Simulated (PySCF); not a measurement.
## Electronic structure of H7OPSi2 (SMILES [SiH3]O[SiH2]P) in real space

| atom | x (Å) | y (Å) | z (Å) |
| --- | --- | --- | --- |
| Si | -1.9380 | 0.7212 | -0.0733 |
| O | -0.6977 | -0.1345 | -0.6759 |
| Si | 0.6779 | -0.9703 | -0.6222 |
| P | 2.0285 | 0.0591 | 0.7477 |
| H | -1.4187 | 1.6450 | 0.9328 |
| H | -2.4755 | 1.4042 | -1.2452 |
| H | -2.8706 | -0.2406 | 0.5098 |
| H | 1.1620 | -0.9385 | -2.0027 |
| H | 0.4089 | -2.3085 | -0.0961 |
| H | 3.1865 | -0.4905 | 1.1634 |
| H | 1.9365 | 1.2534 | 1.3618 |

Geometry: GFN2-xTB.

Method: CAM-B3LYP/pcSseg-1, SCF density, in a cyclohexane solvent model, non-relativistic (PySCF).

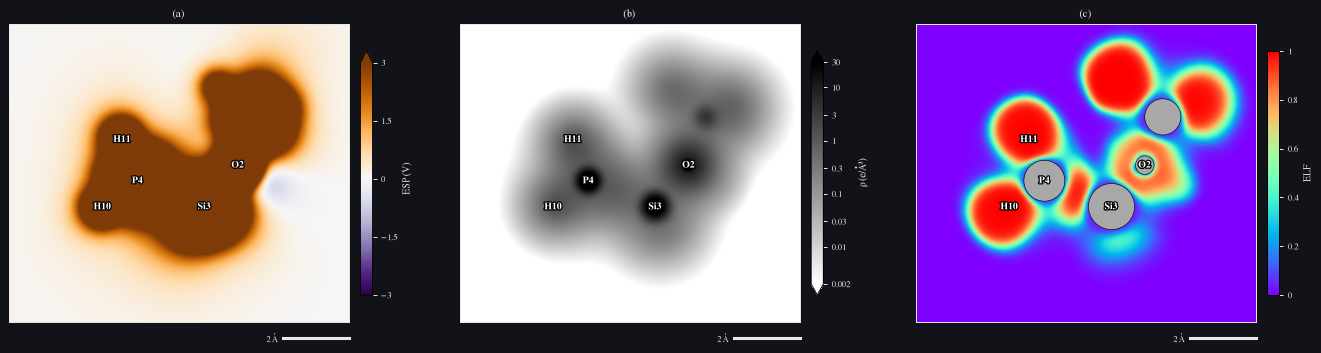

Figure 1. (a) molecular electrostatic potential; (b) total electron density; (c) ELF on the plane of atoms O2, Si3 and P4. Grey discs cover the atomic cores in the ELF map.

What does the map show?

The section cuts through O, Si, P and H sites.
Si–O (1.61 Å): ρ is about 1.2 e/Å³ halfway; the ELF peaks at about 0.85 between the atoms; a polar covalent bond.
Si–P (2.18 Å): ρ is about 0.78 e/Å³ halfway; the ELF peaks at about 0.95 between the atoms (a covalent bond).
P–H (1.35 Å): ρ is about 1.1 e/Å³ halfway; the ELF climbs to about 1 towards the hydrogen, as it does in any bond to H.
The ELF also peaks beside O2, away from the bonds: lone-pair regions.
In this plane, outside the dense part of the molecule, the potential is most negative (−0.6 V) near O2.

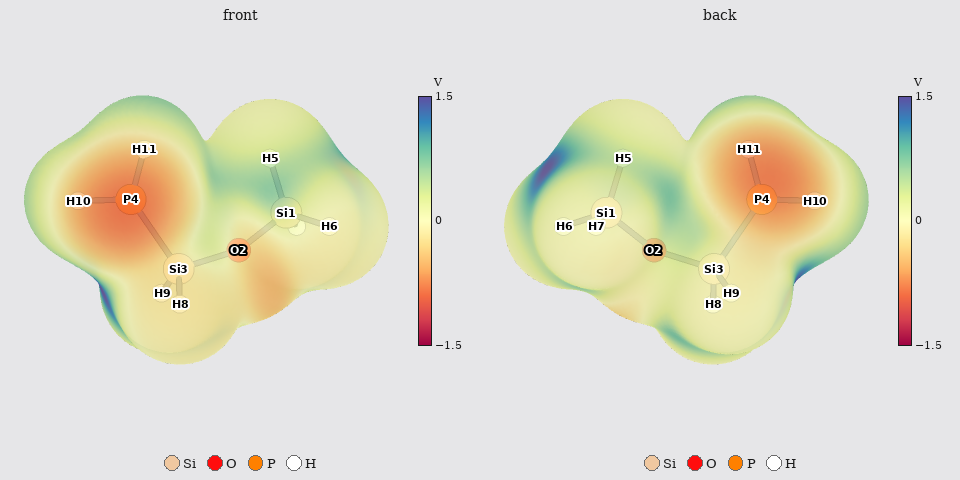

Figure 2. The electrostatic potential painted on the density surface at 0.001 e/bohr³, seen from the front and from behind; the colour scale runs from red (negative) to blue (positive).

Which sites attract a positive test charge, and which a negative one?

A positive charge is drawn to the negative regions and a negative charge to the positive ones. The most negative region (about −0.9 V, or −21 kcal/mol for a unit charge) lies over P4, the most positive (about +1.4 V, or +32 kcal/mol for a unit charge) over Si1 and Si3.

What dipole moment does the calculation give?

Its dipole moment is 0.60 D.

Cost: the CAM-B3LYP/pcSseg-1 NMR shielding run behind this (11 atoms in its input) needed 33 s of wall time on one thread of AMD EPYC, with a peak memory of 0.72 GiB. The host was shared, so the time is rough.
